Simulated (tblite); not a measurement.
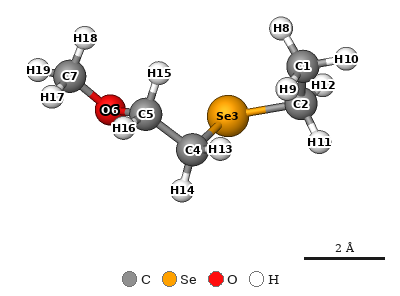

This is the input geometry for a relaxation of C5H12OSe. A ball-and-stick model, seen face on.

Computed with GFN2-xTB geometry optimisation, gas phase in tblite 0.8.0.

```xyz
19

C    -2.6958    0.4874    0.6579
C    -2.4973   -1.0111    0.5461
Se   -0.6017   -1.5110    0.6217
C     0.2009   -0.6227   -0.9447
C     1.3015    0.2500   -0.3835
O     2.2727   -0.4862    0.3047
C     3.2035    0.4950    0.7281
H    -2.1854    0.9303    1.5430
H    -2.3497    0.9370   -0.3089
H    -3.8083    0.6272    0.7227
H    -2.9286   -1.3833   -0.4025
H    -2.9947   -1.5030    1.3981
H    -0.5693    0.0419   -1.4143
H     0.5441   -1.3953   -1.6414
H     0.8996    0.9963    0.3402
H     1.7977    0.8662   -1.1766
H     3.6008    0.9904   -0.1984
H     2.7463    1.2720    1.3458
H     4.0539    0.0283    1.2848
```

**Predict the outcome.**

The atom that moves furthest after the best rigid fit is H8 (0.96 Å). By element the largest moves are H 0.96 Å, Se 0.88 Å, C 0.52 Å, O 0.24 Å. Among the contacts that change: Se3–O6 3.068 → 2.753 Å, C1–H10 1.123 → 1.089 Å, C1–H8 1.114 → 1.087 Å, C2–Se3 1.962 → 1.981 Å. Among the angles between lasting bonds that change: C5–O6–C7 103.8° → 114.1°, C2–Se3–C4 104.4° → 96.6°, C4–C5–O6 112.6° → 105.9°. Among other motions, groups turn about Se3–C4 by about 35°. Over 156 geometry steps the energy falls by 0.465 eV.

The structure at the end:

```xyz
19

C    -3.1615    0.2598    0.5805
C    -2.3672   -1.0306    0.6231
Se   -0.4538   -0.7592    1.0575
C     0.1014   -0.1539   -0.7332
C     1.4452    0.5205   -0.5581
O     2.1627   -0.2789    0.3506
C     3.4187    0.2377    0.6995
H    -3.1314    0.7551    1.5481
H    -2.7605    0.9434   -0.1654
H    -4.2000    0.0513    0.3279
H    -2.3989   -1.5542   -0.3342
H    -2.7517   -1.6946    1.3977
H    -0.6462    0.5283   -1.1364
H     0.1842   -1.0380   -1.3665
H     1.3159    1.5344   -0.1480
H     1.9820    0.6018   -1.5167
H     4.0743    0.3050   -0.1779
H     3.3287    1.2332    1.1514
H     3.8482   -0.4516    1.4230
```

The end point in the same view:

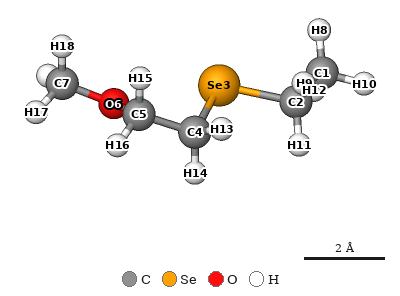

The GFN2-xTB geometry optimisation behind this (19 atoms in its input) took 1.1 s of wall time on one thread of Arm Neoverse V1, with a peak memory of 0.18 GiB. The host was shared, so the time is rough.
